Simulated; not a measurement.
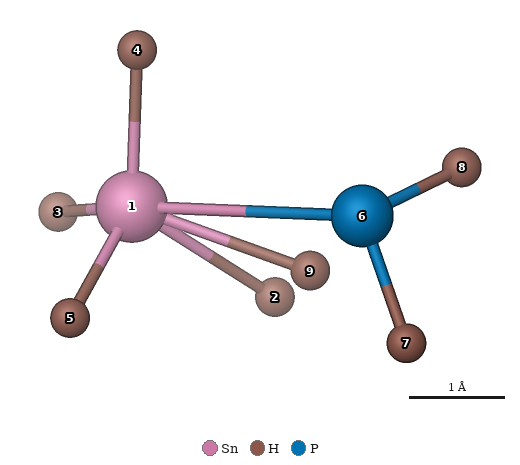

The starting structure (ball-and-stick view, seen at a tilt; atoms are numbered from 1 in the order of the input). Sticks mark near contacts.

## Molecular dynamics, with input and output: SnPH$_{7}$ (part 1 of 3)

The run: molecular dynamics of SnPH$_{7}$. Method and program: RKS BHLYP-D4/def2-SVP.

It belongs to a series of runs on one base structure; here: dynamics from the highest image of the converged band. Figures and captions count atoms from 1; the log counts them from 0 in places.

**Input file**
```yaml
crystal:
  periodic: [false, false, false]
  atoms:
    - { symbol: Sn, position_ang: [-0.107618, 0.084961, -0.176045] }
    - { symbol: H, position_ang: [-0.168031, -0.64401, 1.702643] }
    - { symbol: H, position_ang: [1.595045, 0.184299, 0.096506] }
    - { symbol: H, position_ang: [-0.608151, 1.660476, -0.586888] }
    - { symbol: H, position_ang: [-0.473723, -1.250698, -1.145439] }
    - { symbol: P, position_ang: [-2.892802, -0.089351, 0.817976] }
    - { symbol: H, position_ang: [-3.048617, -1.383765, 1.378055] }
    - { symbol: H, position_ang: [-2.891618, 0.585451, 2.066295] }
    - { symbol: H, position_ang: [-1.104984, -0.459462, 1.467097] }
basis:
  gaussian: { orbitals: def2-SVP }
hamiltonian:
  xc: { name: BHLYP }
  dispersion: d4
md:
  timestep: 0.5
  n_steps: 200
  ensemble: nve
  temperature: 300.0
  initial_velocities: maxwell_boltzmann
  seed: 4236
```

Hardware: 1 thread of Intel Xeon (Granite Rapids), 32 GiB of memory available, shared host.

Launched with:
```bash
dft run input.yaml --threads 1 --pin off --max-ram 2048MiB --backend cpu --events-out ev --progress --plain --runs-dir out
```

**Output**
```
Engine: dft, x86_64-unknown-linux-gnu
Functional definition: BHLYP
  parameter a = 0.5
  exchange = (1 - a)*b88_x + a*exact_x
  correlation = lyp_c
926 factors; integrals over basis functions are off by at most 3.4e-4 eV
mean field evaluation 1: about -15223.8489 eV, gradient 1.4e1 eV
mean field evaluation 2: about -15224.1535 eV, gradient 1.0e1 eV
mean field evaluation 4: about -15224.5235 eV, gradient 4.4e-1 eV
mean field evaluation 8: about -15224.5255 eV, gradient 6.6e-3 eV
mean field -15224.52553638 eV, -559.4909939080 hartree, gradient 9.4e-6 eV, S^2 0.000000; 0 other end points of the search recorded, 0 dependent functions left out
the calculation of the forces begins
reference -15224.52571734 eV, -559.4910005582 hartree; 22, 22 occupied and 57, 57 virtual orbitals, 926 factors
md step     0: t =     0.00 fs  T =   300.0 K  F+E_penalty+E_count = -15224.75929133 eV  E_kin = 0.271446 eV  conserved = -15224.48784533 eV  (25 SCF iters)
these checks for a lower state are left out or cut short: starts, cluster_reference, orbital_swaps, neighbouring_geometries, increment
926 factors; integrals over basis functions are off by at most 3.4e-4 eV
mean field evaluation 16: about -15224.5232 eV, gradient 7.9e-1 eV
mean field -15224.52564774 eV, -559.4909980004 hartree, gradient 3.7e-5 eV, S^2 0.000000; 0 other end points of the search recorded, 0 dependent functions left out
the calculation of the forces begins
reference -15224.52582902 eV, -559.4910046622 hartree; 22, 22 occupied and 57, 57 virtual orbitals, 926 factors
md step     1: t =     0.50 fs  T =   299.9 K  F+E_penalty+E_count = -15224.75924127 eV  E_kin = 0.271394 eV  conserved = -15224.48784774 eV  (24 SCF iters, 3 dispersion substeps)
[... from here on the SCF iterations and repeated set-up lines of each step are left out, up to the last step ...]
md step     2: t =     1.00 fs  T =   296.8 K  F+E_penalty+E_count = -15224.75639535 eV  E_kin = 0.268565 eV  conserved = -15224.48783047 eV  (25 SCF iters, 3 dispersion substeps)
md step     3: t =     1.50 fs  T =   291.0 K  F+E_penalty+E_count = -15224.75105764 eV  E_kin = 0.263261 eV  conserved = -15224.48779711 eV  (24 SCF iters, 3 dispersion substeps)
md step     4: t =     2.00 fs  T =   283.0 K  F+E_penalty+E_count = -15224.74378728 eV  E_kin = 0.256034 eV  conserved = -15224.48775292 eV  (25 SCF iters, 3 dispersion substeps)
md step     5: t =     2.50 fs  T =   273.7 K  F+E_penalty+E_count = -15224.73531338 eV  E_kin = 0.247609 eV  conserved = -15224.48770420 eV  (25 SCF iters, 3 dispersion substeps)
md step     6: t =     3.00 fs  T =   263.9 K  F+E_penalty+E_count = -15224.72643427 eV  E_kin = 0.238777 eV  conserved = -15224.48765721 eV  (25 SCF iters, 3 dispersion substeps)
md step     7: t =     3.50 fs  T =   254.5 K  F+E_penalty+E_count = -15224.71791673 eV  E_kin = 0.230299 eV  conserved = -15224.48761750 eV  (25 SCF iters, 3 dispersion substeps)
md step     8: t =     4.00 fs  T =   246.3 K  F+E_penalty+E_count = -15224.71040709 eV  E_kin = 0.222818 eV  conserved = -15224.48758911 eV  (24 SCF iters, 3 dispersion substeps)
md step     9: t =     4.50 fs  T =   239.6 K  F+E_penalty+E_count = -15224.70436408 eV  E_kin = 0.216789 eV  conserved = -15224.48757465 eV  (24 SCF iters, 3 dispersion substeps)
md step    10: t =     5.00 fs  T =   234.8 K  F+E_penalty+E_count = -15224.70001776 eV  E_kin = 0.212443 eV  conserved = -15224.48757483 eV  (23 SCF iters, 3 dispersion substeps)
md step    11: t =     5.50 fs  T =   231.8 K  F+E_penalty+E_count = -15224.69735827 eV  E_kin = 0.209770 eV  conserved = -15224.48758852 eV  (24 SCF iters, 3 dispersion substeps)
md step    12: t =     6.00 fs  T =   230.5 K  F+E_penalty+E_count = -15224.69615410 eV  E_kin = 0.208541 eV  conserved = -15224.48761299 eV  (23 SCF iters, 3 dispersion substeps)
md step    13: t =     6.50 fs  T =   230.3 K  F+E_penalty+E_count = -15224.69599705 eV  E_kin = 0.208353 eV  conserved = -15224.48764415 eV  (24 SCF iters, 3 dispersion substeps)
md step    14: t =     7.00 fs  T =   230.6 K  F+E_penalty+E_count = -15224.69636890 eV  E_kin = 0.208692 eV  conserved = -15224.48767707 eV  (23 SCF iters, 3 dispersion substeps)
md step    15: t =     7.50 fs  T =   231.0 K  F+E_penalty+E_count = -15224.69672134 eV  E_kin = 0.209015 eV  conserved = -15224.48770666 eV  (24 SCF iters, 3 dispersion substeps)
md step    16: t =     8.00 fs  T =   230.8 K  F+E_penalty+E_count = -15224.69655854 eV  E_kin = 0.208830 eV  conserved = -15224.48772836 eV  (25 SCF iters, 3 dispersion substeps)
md step    17: t =     8.50 fs  T =   229.6 K  F+E_penalty+E_count = -15224.69551034 eV  E_kin = 0.207771 eV  conserved = -15224.48773896 eV  (24 SCF iters, 3 dispersion substeps)
md step    18: t =     9.00 fs  T =   227.3 K  F+E_penalty+E_count = -15224.69338434 eV  E_kin = 0.205647 eV  conserved = -15224.48773711 eV  (24 SCF iters, 3 dispersion substeps)
md step    19: t =     9.50 fs  T =   223.8 K  F+E_penalty+E_count = -15224.69018851 eV  E_kin = 0.202465 eV  conserved = -15224.48772348 eV  (26 SCF iters, 3 dispersion substeps)
md step    20: t =    10.00 fs  T =   219.3 K  F+E_penalty+E_count = -15224.68612125 eV  E_kin = 0.198421 eV  conserved = -15224.48770058 eV  (26 SCF iters, 3 dispersion substeps)
md step    21: t =    10.50 fs  T =   214.3 K  F+E_penalty+E_count = -15224.68153253 eV  E_kin = 0.193860 eV  conserved = -15224.48767214 eV  (25 SCF iters, 3 dispersion substeps)
md step    22: t =    11.00 fs  T =   209.1 K  F+E_penalty+E_count = -15224.67686555 eV  E_kin = 0.189223 eV  conserved = -15224.48764229 eV  (25 SCF iters, 3 dispersion substeps)
md step    23: t =    11.50 fs  T =   204.4 K  F+E_penalty+E_count = -15224.67259133 eV  E_kin = 0.184976 eV  conserved = -15224.48761488 eV  (25 SCF iters, 3 dispersion substeps)
md step    24: t =    12.00 fs  T =   200.7 K  F+E_penalty+E_count = -15224.66914770 eV  E_kin = 0.181555 eV  conserved = -15224.48759287 eV  (26 SCF iters, 3 dispersion substeps)
md step    25: t =    12.50 fs  T =   198.2 K  F+E_penalty+E_count = -15224.66689113 eV  E_kin = 0.179313 eV  conserved = -15224.48757824 eV  (25 SCF iters, 3 dispersion substeps)
md step    26: t =    13.00 fs  T =   197.3 K  F+E_penalty+E_count = -15224.66606487 eV  E_kin = 0.178493 eV  conserved = -15224.48757185 eV  (26 SCF iters, 3 dispersion substeps)
md step    27: t =    13.50 fs  T =   198.1 K  F+E_penalty+E_count = -15224.66678460 eV  E_kin = 0.179211 eV  conserved = -15224.48757350 eV  (26 SCF iters, 3 dispersion substeps)
md step    28: t =    14.00 fs  T =   200.5 K  F+E_penalty+E_count = -15224.66904119 eV  E_kin = 0.181459 eV  conserved = -15224.48758194 eV  (26 SCF iters, 3 dispersion substeps)
md step    29: t =    14.50 fs  T =   204.6 K  F+E_penalty+E_count = -15224.67272040 eV  E_kin = 0.185126 eV  conserved = -15224.48759483 eV  (24 SCF iters, 3 dispersion substeps)
md step    30: t =    15.00 fs  T =   210.0 K  F+E_penalty+E_count = -15224.67763883 eV  E_kin = 0.190030 eV  conserved = -15224.48760895 eV  (25 SCF iters, 3 dispersion substeps)
md step    31: t =    15.50 fs  T =   216.6 K  F+E_penalty+E_count = -15224.68359363 eV  E_kin = 0.195973 eV  conserved = -15224.48762047 eV  (25 SCF iters, 3 dispersion substeps)
md step    32: t =    16.00 fs  T =   224.1 K  F+E_penalty+E_count = -15224.69042152 eV  E_kin = 0.202796 eV  conserved = -15224.48762550 eV  (26 SCF iters, 3 dispersion substeps)
md step    33: t =    16.50 fs  T =   232.6 K  F+E_penalty+E_count = -15224.69806058 eV  E_kin = 0.210440 eV  conserved = -15224.48762015 eV  (26 SCF iters, 3 dispersion substeps)
md step    34: t =    17.00 fs  T =   242.0 K  F+E_penalty+E_count = -15224.70661048 eV  E_kin = 0.219010 eV  conserved = -15224.48760096 eV  (25 SCF iters, 3 dispersion substeps)
md step    35: t =    17.50 fs  T =   252.9 K  F+E_penalty+E_count = -15224.71638798 eV  E_kin = 0.228823 eV  conserved = -15224.48756469 eV  (25 SCF iters, 3 dispersion substeps)
md step    36: t =    18.00 fs  T =   265.8 K  F+E_penalty+E_count = -15224.72798039 eV  E_kin = 0.240472 eV  conserved = -15224.48750809 eV  (25 SCF iters, 3 dispersion substeps)
md step    37: t =    18.50 fs  T =   281.7 K  F+E_penalty+E_count = -15224.74230294 eV  E_kin = 0.254876 eV  conserved = -15224.48742672 eV  (24 SCF iters, 3 dispersion substeps)
md step    38: t =    19.00 fs  T =   302.1 K  F+E_penalty+E_count = -15224.76067095 eV  E_kin = 0.273355 eV  conserved = -15224.48731549 eV  (25 SCF iters, 3 dispersion substeps)
md step    39: t =    19.50 fs  T =   329.0 K  F+E_penalty+E_count = -15224.78489205 eV  E_kin = 0.297724 eV  conserved = -15224.48716780 eV  (24 SCF iters, 3 dispersion substeps)
md step    40: t =    20.00 fs  T =   365.2 K  F+E_penalty+E_count = -15224.81738146 eV  E_kin = 0.330404 eV  conserved = -15224.48697699 eV  (24 SCF iters, 3 dispersion substeps)
md step    41: t =    20.50 fs  T =   413.9 K  F+E_penalty+E_count = -15224.86128352 eV  E_kin = 0.374544 eV  conserved = -15224.48673935 eV  (24 SCF iters, 3 dispersion substeps)
md step    42: t =    21.00 fs  T =   479.8 K  F+E_penalty+E_count = -15224.92055446 eV  E_kin = 0.434094 eV  conserved = -15224.48646046 eV  (24 SCF iters, 3 dispersion substeps)
md step    43: t =    21.50 fs  T =   567.8 K  F+E_penalty+E_count = -15224.99991197 eV  E_kin = 0.513745 eV  conserved = -15224.48616697 eV  (24 SCF iters, 3 dispersion substeps)
md step    44: t =    22.00 fs  T =   683.6 K  F+E_penalty+E_count = -15225.10448121 eV  E_kin = 0.618556 eV  conserved = -15224.48592555 eV  (24 SCF iters, 3 dispersion substeps)
md step    45: t =    22.50 fs  T =   832.2 K  F+E_penalty+E_count = -15225.23886286 eV  E_kin = 0.752994 eV  conserved = -15224.48586925 eV  (24 SCF iters, 3 dispersion substeps)
md step    46: t =    23.00 fs  T =  1015.7 K  F+E_penalty+E_count = -15225.40524786 eV  E_kin = 0.919022 eV  conserved = -15224.48622574 eV  (24 SCF iters, 3 dispersion substeps)
md step    47: t =    23.50 fs  T =  1229.9 K  F+E_penalty+E_count = -15225.60019676 eV  E_kin = 1.112870 eV  conserved = -15224.48732708 eV  (23 SCF iters, 3 dispersion substeps)
md step    48: t =    24.00 fs  T =  1459.4 K  F+E_penalty+E_count = -15225.81001999 eV  E_kin = 1.320462 eV  conserved = -15224.48955780 eV  (23 SCF iters, 3 dispersion substeps)
md step    49: t =    24.50 fs  T =  1671.7 K  F+E_penalty+E_count = -15226.00570541 eV  E_kin = 1.512549 eV  conserved = -15224.49315671 eV  (22 SCF iters, 3 dispersion substeps)
md step    50: t =    25.00 fs  T =  1815.7 K  F+E_penalty+E_count = -15226.14061890 eV  E_kin = 1.642867 eV  conserved = -15224.49775155 eV  (22 SCF iters, 3 dispersion substeps)
md step    51: t =    25.50 fs  T =  1830.7 K  F+E_penalty+E_count = -15226.15807866 eV  E_kin = 1.656476 eV  conserved = -15224.50160274 eV  (21 SCF iters, 3 dispersion substeps)
md step    52: t =    26.00 fs  T =  1677.5 K  F+E_penalty+E_count = -15226.01908555 eV  E_kin = 1.517820 eV  conserved = -15224.50126546 eV  (22 SCF iters, 3 dispersion substeps)
md step    53: t =    26.50 fs  T =  1390.1 K  F+E_penalty+E_count = -15225.75158072 eV  E_kin = 1.257776 eV  conserved = -15224.49380476 eV  (21 SCF iters, 3 dispersion substeps)
md step    54: t =    27.00 fs  T =  1107.6 K  F+E_penalty+E_count = -15225.48462663 eV  E_kin = 1.002207 eV  conserved = -15224.48241972 eV  (21 SCF iters, 3 dispersion substeps)
md step    55: t =    27.50 fs  T =  1011.3 K  F+E_penalty+E_count = -15225.39245584 eV  E_kin = 0.915011 eV  conserved = -15224.47744490 eV  (22 SCF iters, 3 dispersion substeps)
md step    56: t =    28.00 fs  T =  1176.3 K  F+E_penalty+E_count = -15225.54861228 eV  E_kin = 1.064346 eV  conserved = -15224.48426598 eV  (22 SCF iters, 3 dispersion substeps)
md step    57: t =    28.50 fs  T =  1501.4 K  F+E_penalty+E_count = -15225.85376518 eV  E_kin = 1.358507 eV  conserved = -15224.49525804 eV  (21 SCF iters, 3 dispersion substeps)
md step    58: t =    29.00 fs  T =  1809.7 K  F+E_penalty+E_count = -15226.13844800 eV  E_kin = 1.637430 eV  conserved = -15224.50101848 eV  (21 SCF iters, 3 dispersion substeps)
md step    59: t =    29.50 fs  T =  1987.6 K  F+E_penalty+E_count = -15226.29860741 eV  E_kin = 1.798450 eV  conserved = -15224.50015774 eV  (21 SCF iters, 3 dispersion substeps)
md step    60: t =    30.00 fs  T =  2023.0 K  F+E_penalty+E_count = -15226.32662554 eV  E_kin = 1.830446 eV  conserved = -15224.49617907 eV  (21 SCF iters, 3 dispersion substeps)
md step    61: t =    30.50 fs  T =  1961.9 K  F+E_penalty+E_count = -15226.26737955 eV  E_kin = 1.775171 eV  conserved = -15224.49220819 eV  (21 SCF iters, 3 dispersion substeps)
md step    62: t =    31.00 fs  T =  1859.8 K  F+E_penalty+E_count = -15226.17233414 eV  E_kin = 1.682818 eV  conserved = -15224.48951585 eV  (21 SCF iters, 3 dispersion substeps)
md step    63: t =    31.50 fs  T =  1757.2 K  F+E_penalty+E_count = -15226.07812415 eV  E_kin = 1.589986 eV  conserved = -15224.48813807 eV  (21 SCF iters, 3 dispersion substeps)
md step    64: t =    32.00 fs  T =  1675.6 K  F+E_penalty+E_count = -15226.00376073 eV  E_kin = 1.516107 eV  conserved = -15224.48765394 eV  (22 SCF iters, 3 dispersion substeps)
md step    65: t =    32.50 fs  T =  1622.4 K  F+E_penalty+E_count = -15225.95559681 eV  E_kin = 1.467975 eV  conserved = -15224.48762225 eV  (22 SCF iters, 3 dispersion substeps)
md step    66: t =    33.00 fs  T =  1597.7 K  F+E_penalty+E_count = -15225.93336268 eV  E_kin = 1.445629 eV  conserved = -15224.48773360 eV  (22 SCF iters, 3 dispersion substeps)
md step    67: t =    33.50 fs  T =  1599.0 K  F+E_penalty+E_count = -15225.93463529 eV  E_kin = 1.446812 eV  conserved = -15224.48782315 eV  (22 SCF iters, 3 dispersion substeps)
md step    68: t =    34.00 fs  T =  1624.1 K  F+E_penalty+E_count = -15225.95731135 eV  E_kin = 1.469478 eV  conserved = -15224.48783344 eV  (22 SCF iters, 3 dispersion substeps)
md step    69: t =    34.50 fs  T =  1671.9 K  F+E_penalty+E_count = -15226.00051584 eV  E_kin = 1.512743 eV  conserved = -15224.48777302 eV  (22 SCF iters, 3 dispersion substeps)
md step    70: t =    35.00 fs  T =  1742.7 K  F+E_penalty+E_count = -15226.06450833 eV  E_kin = 1.576819 eV  conserved = -15224.48768903 eV  (22 SCF iters, 3 dispersion substeps)
md step    71: t =    35.50 fs  T =  1837.2 K  F+E_penalty+E_count = -15226.14999346 eV  E_kin = 1.662341 eV  conserved = -15224.48765272 eV  (22 SCF iters, 3 dispersion substeps)
md step    72: t =    36.00 fs  T =  1955.4 K  F+E_penalty+E_count = -15226.25705784 eV  E_kin = 1.769304 eV  conserved = -15224.48775384 eV  (22 SCF iters, 3 dispersion substeps)
md step    73: t =    36.50 fs  T =  2095.1 K  F+E_penalty+E_count = -15226.38383043 eV  E_kin = 1.895732 eV  conserved = -15224.48809848 eV  (21 SCF iters, 3 dispersion substeps)
md step    74: t =    37.00 fs  T =  2250.3 K  F+E_penalty+E_count = -15226.52493609 eV  E_kin = 2.036137 eV  conserved = -15224.48879914 eV  (21 SCF iters, 3 dispersion substeps)
md step    75: t =    37.50 fs  T =  2409.3 K  F+E_penalty+E_count = -15226.66992491 eV  E_kin = 2.179978 eV  conserved = -15224.48994654 eV  (21 SCF iters, 3 dispersion substeps)
md step    76: t =    38.00 fs  T =  2553.7 K  F+E_penalty+E_count = -15226.80216498 eV  E_kin = 2.310627 eV  conserved = -15224.49153756 eV  (21 SCF iters, 3 dispersion substeps)
md step    77: t =    38.50 fs  T =  2659.1 K  F+E_penalty+E_count = -15226.89931786 eV  E_kin = 2.405983 eV  conserved = -15224.49333513 eV  (21 SCF iters, 3 dispersion substeps)
md step    78: t =    39.00 fs  T =  2699.7 K  F+E_penalty+E_count = -15226.93744914 eV  E_kin = 2.442769 eV  conserved = -15224.49468039 eV  (26 SCF iters, 3 dispersion substeps)
md step    79: t =    39.50 fs  T =  2659.9 K  F+E_penalty+E_count = -15226.90120092 eV  E_kin = 2.406741 eV  conserved = -15224.49445978 eV  (26 SCF iters, 3 dispersion substeps)
md step    80: t =    40.00 fs  T =  2550.7 K  F+E_penalty+E_count = -15226.79962918 eV  E_kin = 2.307928 eV  conserved = -15224.49170130 eV  (26 SCF iters, 3 dispersion substeps)
md step    81: t =    40.50 fs  T =  2421.9 K  F+E_penalty+E_count = -15226.67833641 eV  E_kin = 2.191387 eV  conserved = -15224.48694938 eV  (21 SCF iters, 3 dispersion substeps)
md step    82: t =    41.00 fs  T =  2349.7 K  F+E_penalty+E_count = -15226.60909168 eV  E_kin = 2.126043 eV  conserved = -15224.48304830 eV  (21 SCF iters, 3 dispersion substeps)
md step    83: t =    41.50 fs  T =  2393.4 K  F+E_penalty+E_count = -15226.64869388 eV  E_kin = 2.165578 eV  conserved = -15224.48311615 eV  (21 SCF iters, 3 dispersion substeps)
md step    84: t =    42.00 fs  T =  2551.8 K  F+E_penalty+E_count = -15226.79610293 eV  E_kin = 2.308956 eV  conserved = -15224.48714724 eV  (21 SCF iters, 3 dispersion substeps)
md step    85: t =    42.50 fs  T =  2763.3 K  F+E_penalty+E_count = -15226.99231918 eV  E_kin = 2.500250 eV  conserved = -15224.49206911 eV  (21 SCF iters, 3 dispersion substeps)
md step    86: t =    43.00 fs  T =  2948.0 K  F+E_penalty+E_count = -15227.16249218 eV  E_kin = 2.667367 eV  conserved = -15224.49512555 eV  (21 SCF iters, 3 dispersion substeps)
```

The BHLYP-D4/def2-SVP dynamics run behind this (9 atoms in its input) needed 5.4 min of wall time on one thread of Intel Xeon 6975P-C (Granite Rapids). The machine was shared, and the program was a development build.
